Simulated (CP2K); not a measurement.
**B2NH5O (SMILES BOBN): IPEA1-xTB**

Aim: the vertical ionisation energy of B2NH5O at IPEA1-xTB, from 2 runs. 

The calculation is run with CP2K 2026.2.

4 further runs of the same task are left out: 2 that didn't finish, 2 set aside as unsound or not needed.

### Step 1. The molecule

The species is B2NH5O (9 atoms), meant as a singlet with charge 0. As SMILES, `BOBN`. The shape is that of a GFN2-xTB optimisation. This is one conformer, not always the lowest.

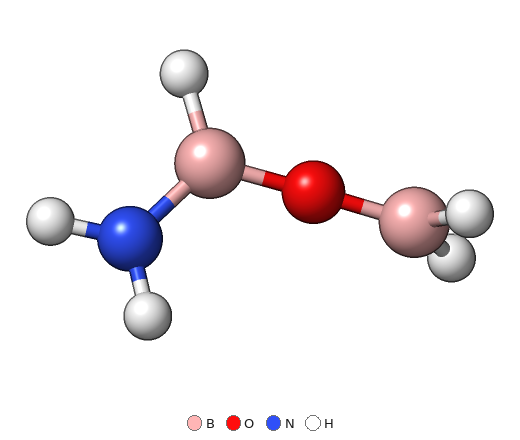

The structure, seen from a chosen angle (boron pink, oxygen red, nitrogen blue, hydrogen white).

### Step 2. Energy and forces at IPEA1-xTB

Input file job.inp:

```
&global
   project_name job
   run_type ENERGY_FORCE
   print_level MEDIUM
&end
&force_eval
   method QUICKSTEP
   &dft
      charge 0
      multiplicity 1
      # Quickstep
      &qs
         method XTB
         eps_default 1.0E-10
         &xtb
            gfn_type TBLITE
            &tblite
               method IPEA1
            &end
            check_atomic_charges F
         &end
      &end
      &poisson
         periodic NONE
         poisson_solver ANALYTIC
      &end
      # self-consistent field
      &scf
         scf_guess ATOMIC
         eps_scf 1.0E-06
         max_scf 150
         added_mos 2
         &diagonalization
            algorithm STANDARD
         &end
         &mixing
            method DIRECT_P_MIXING
            alpha 0.4
         &end
      &end
      # extra output
      &print
         &moments
            periodic F
            reference COM
            max_moment 1
         &end
         &mo ON
            energies T
            occupation_numbers T
            ndigits 6
            &each
               qs_scf 0
            &end
            add_last NUMERIC
         &end
         &hirshfeld OFF
         &end
      &end
   &end
   &subsys
      # box in angstrom
      &cell
         abc [angstrom] 12.5 15 13
         periodic NONE
      &end
      &coord
         UNIT bohr
         B     -1.0484767     3.3531678     0.3463490
         O     -0.4650805     0.9949030     0.6371401
         B      0.1504789    -1.4135340     0.8873209
         N      1.1156376    -2.7730219    -1.1748049
         H     -3.1231315     3.9234872    -0.2712135
         H      0.4909886     4.9374764     0.7077024
         H     -0.1088482    -2.4324933     2.8471937
         H      1.3722057    -1.9917146    -2.8867834
         H      1.6162450    -4.5982706    -1.0928853
      &end
      &topology
         &center_coordinates
         &end
      &end
   &end
   # extra output
   &print
      &forces ON
      &end
   &end
&end
```

On the command line:

```sh
$ OMP_NUM_THREADS=1 cp2k.psmp -i job.inp -o job.out
```

Standard output, cut to the lines that bear on the results:

```text
CP2K| version string:                                       CP2K version 2026.2
[...]
 GLOBAL| Method name                                                        CP2K
[...]
 GLOBAL| Run type                                                   ENERGY_FORCE
[...]
                             - Atoms:                                          9
[...]
                             - Spherical basis functions:                     30
[...]
 Number of electrons:                                                         22
[...]
  *** SCF run converged in    16 steps ***
[...]
  Fermi energy:                                                -0.28732838521929
[...]
 TB_DIPOLE| Moment [Debye]          0.84866614      -1.83625535      -1.15902646
 TB_DIPOLE| Derivative [a.u.]       0.00000000       0.00000000       0.00000000
[...]
 ENERGY| Total FORCE_EVAL ( QS ) energy [hartree]            -14.688933929469963
 FORCES| Atomic forces [hartree/bohr]
 FORCES|   Atom     x               y               z               |f|
 FORCES|      1 -5.70657483E-03  2.35766960E-02 -3.48418642E-03   2.45064307E-02
 FORCES|      2 -2.96418231E-03  1.14119949E-02 -1.55188365E-03   1.18923651E-02
 FORCES|      3  1.02791299E-02 -3.74147151E-02  1.54645353E-03   3.88318546E-02
 FORCES|      4 -5.81691891E-03  1.23275605E-02  8.11327883E-03   1.58628681E-02
 FORCES|      5 -9.03326644E-03 -7.70979763E-04 -2.30618997E-03   9.35482895E-03
 FORCES|      6  8.08566205E-03  4.12419141E-03  2.50426629E-03   9.41585021E-03
 FORCES|      7 -2.34026846E-03 -1.94335039E-03  1.06246698E-02   1.10515644E-02
 FORCES|      8  3.42695048E-03  1.25514357E-03 -1.34763429E-02   1.39617761E-02
 FORCES|      9  4.06946849E-03 -1.25665412E-02 -1.97006555E-03   1.33551372E-02
 FORCES| Sum     2.34187669E-17  3.41740525E-16 -1.75640752E-16
 FORCES| Total atomic force                                       3.84947657E-16
[...]
```

It took 1.6 s on 1 thread of Intel Xeon Platinum 8259CL at 2.50GHz (Skylake/Cascade Lake), shared host; peak memory 0.19 GiB.

### Step 3. The doublet cation

Input file gas.inp:

```
&GLOBAL
  PROJECT_NAME gas
  RUN_TYPE ENERGY_FORCE
  PRINT_LEVEL MEDIUM
&END
&FORCE_EVAL
  METHOD QS
  &DFT
    CHARGE 1
    MULTIPLICITY 2
    UKS T
    &QS
      METHOD XTB
      EPS_DEFAULT 1.0E-10
      &XTB
        GFN_TYPE TBLITE
        &TBLITE
          METHOD IPEA1
        &END
        CHECK_ATOMIC_CHARGES F
      &END
    &END
    &POISSON
      PERIODIC NONE
      POISSON_SOLVER ANALYTIC
    &END
    &SCF
      SCF_GUESS ATOMIC
      EPS_SCF 1.0E-06
      MAX_SCF 150
      ADDED_MOS 4
      &DIAGONALIZATION
        ALGORITHM STANDARD
      &END
      &MIXING
        METHOD DIRECT_P_MIXING
        ALPHA 0.4
      &END
    &END
    &PRINT
      &MOMENTS
        PERIODIC F
        REFERENCE COM
        MAX_MOMENT 1
      &END
      &MO ON
        ENERGIES T
        OCCUPATION_NUMBERS T
        NDIGITS 6
        &EACH
          QS_SCF 0
        &END
        ADD_LAST NUMERIC
      &END
      &HIRSHFELD OFF
      &END
    &END
  &END
  &SUBSYS
    &CELL
      ABC 12.5 15 13
      PERIODIC NONE
    &END
    &COORD
      UNIT bohr
      B     -1.0484767     3.3531678     0.3463490
      O     -0.4650805     0.9949030     0.6371401
      B      0.1504789    -1.4135340     0.8873209
      N      1.1156376    -2.7730219    -1.1748049
      H     -3.1231315     3.9234872    -0.2712135
      H      0.4909886     4.9374764     0.7077024
      H     -0.1088482    -2.4324933     2.8471937
      H      1.3722057    -1.9917146    -2.8867834
      H      1.6162450    -4.5982706    -1.0928853
    &END
    &TOPOLOGY
      &CENTER_COORDINATES
      &END
    &END
  &END
  &PRINT
    &FORCES ON
    &END
  &END
&END
```

On the command line:

```sh
$ OMP_NUM_THREADS=1 cp2k.psmp -i gas.inp > gas.out 2>&1
```

Standard output, cut to the lines that bear on the results:

```text
CP2K| version string:                                       CP2K version 2026.2
[...]
 GLOBAL| Method name                                                        CP2K
[...]
 GLOBAL| Run type                                                   ENERGY_FORCE
[...]
                             - Atoms:                                          9
[...]
                             - Spherical basis functions:                     30
[...]
 Number of electrons:                                                         11
[...]
  *** SCF run converged in    18 steps ***
[...]
  Fermi energy:                                                -0.66005840943577
[...]
 TB_DIPOLE| Moment [Debye]          0.41753411       0.04547191      -1.50772168
 TB_DIPOLE| Derivative [a.u.]       0.00000000       0.00000000       0.00000000
[...]
 ENERGY| Total FORCE_EVAL ( QS ) energy [hartree]            -14.133625448424478
 FORCES| Atomic forces [hartree/bohr]
 FORCES|   Atom     x               y               z               |f|
 FORCES|      1  6.51102291E-03 -2.48065487E-02  1.28109119E-03   2.56787747E-02
 FORCES|      2 -1.09867687E-02  5.02893979E-02 -1.14057914E-02   5.27240430E-02
 FORCES|      3  4.92270788E-03 -3.46132082E-02  1.74171279E-02   3.90597437E-02
 FORCES|      4 -3.33552343E-03  1.25700047E-02 -1.37698521E-03   1.30777224E-02
 FORCES|      5 -1.20917256E-02  3.77757743E-03 -2.53978487E-03   1.29201558E-02
 FORCES|      6  8.24868458E-03  9.53298846E-03  3.06516580E-03   1.29735850E-02
 FORCES|      7 -2.71128353E-03 -2.48808464E-03  1.24898038E-02   1.30206307E-02
 FORCES|      8  4.33325187E-03  2.41776918E-03 -1.76961505E-02   1.83786948E-02
 FORCES|      9  5.10963400E-03 -1.66798962E-02 -1.23447680E-03   1.74886029E-02
 FORCES| Sum    -1.56125113E-17  3.01841885E-16  1.75857592E-16
 FORCES| Total atomic force                                       3.49682952E-16
[...]
```

It took 1.6 s on 1 thread of Intel Xeon Platinum 8259CL at 2.50GHz (Skylake/Cascade Lake), shared host; peak memory 0.19 GiB.

### Step 4. What came out

Level: IPEA1-xTB.

| quantity | value |
| --- | --- |
| singlet B2NH5O: total energy | -14.68893 Eh |
| singlet B2NH5O: dipole moment (from atomic charges alone) | 2.33 D |
| singlet B2NH5O: HOMO energy | -12.48 eV |
| singlet B2NH5O: LUMO energy | -6.92 eV |
| singlet B2NH5O: HOMO–LUMO gap | 5.55 eV |
| singlet B2NH5O: largest force on an atom | 1.997 eV/Å |
| doublet cation: total energy | -14.13363 Eh |
| doublet cation: HOMO energy (highest over α and β) | -18.21 eV |
| doublet cation: LUMO energy (lowest over α and β) | -17.71 eV |
| doublet cation: largest force on an atom | 2.711 eV/Å |
| vertical ionisation energy (to the doublet cation) | 15.111 eV |

What this shows: Removing an electron at fixed nuclei costs 15.11 eV (1458 kJ/mol). The largest force (singlet B2NH5O) is 2.00 eV/Å: the shape isn't a stationary point for this species at this level. xTB total energies overstate such differences by several eV unless an empirical shift is taken off; none is applied here. The dipole (singlet B2NH5O) comes from point charges on the atoms alone, without atomic dipoles, so it is partial.
